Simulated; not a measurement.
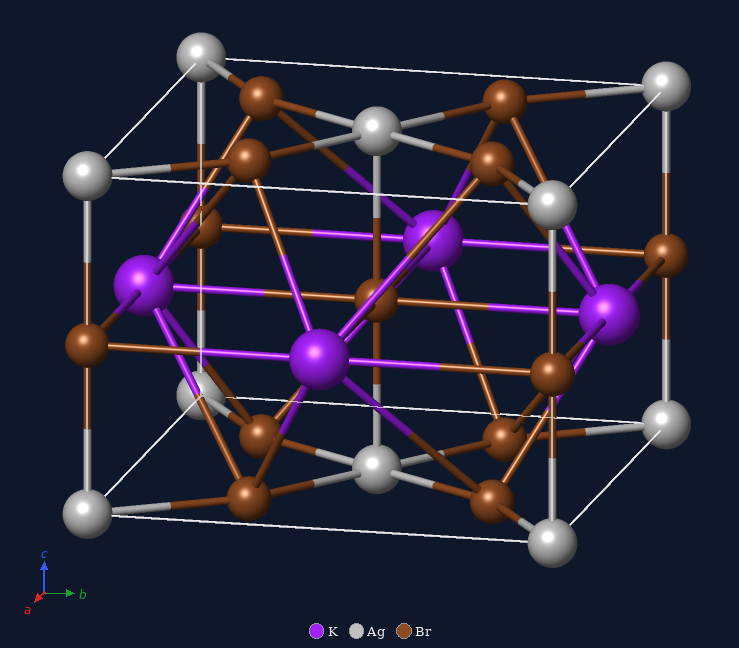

Shown here is a ball-and-stick view of the crystal, taken slightly off an axis. One conventional unit cell is outlined, and atoms on its boundary appear in each equivalent place. Cell: a = 7.52 Å, b = 7.52 Å, c = 5.49 Å, α = 90.00°, β = 90.00°, γ = 90.00°.

The initial geometry was a structure type filled with these elements by a generator (whether the compound takes this form wasn't checked). Earlier steps of the study, as a rule a relaxation of our own, may have changed the cell and positions, so they can lie some per cent off the listed ones. It went into a calculation with the program.

State composition, symmetry and coordination.

Its composition is KAgBr$_{3}$. The structure has P4/mbm (No. 127) symmetry and a primitive tetragonal lattice. With Z = 2, the cell contains 2 K, 2 Ag, 6 Br. The numbers of neighbours within bonding distance are K 12, Ag 6 and Br 6.

All computed values are from DFT PBE, scalar-relativistic, plane waves, PAW. Settings: a kinetic-energy cutoff of 420 eV, Brillouin-zone sampling on a 6×6×8 mesh, Gaussian smearing of 0.1 eV, no spin polarisation.

Metal or not?

A metal: bands cross the Fermi level.

What are the atomic charges by Bader's partition?

K +0.88 e; Ag +0.58 e; Br -0.51 to -0.47 e.

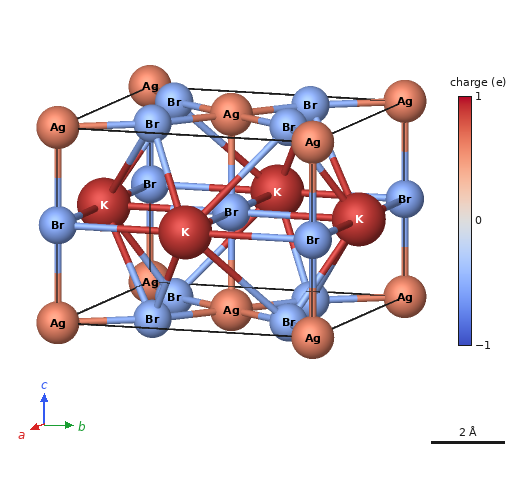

The atoms coloured by those charges. The run's cell of 10 atoms is drawn.

Is the structure relaxed at this level of theory?

Yes. All forces vanish to within 0.01 eV/Å. The pressure is 0.0 GPa, close to zero.

Time and hardware: the PBE single point behind this (10 atoms in its input) took 10 min of wall time on one thread of Arm Neoverse N1, with a peak memory of 1.8 GiB. The command was `dft run input.yaml --threads 1 --pin off --max-ram 2560MiB --backend cpu --events-out ev --progress --plain --runs-dir out`. The host was shared, and the program was a development build.
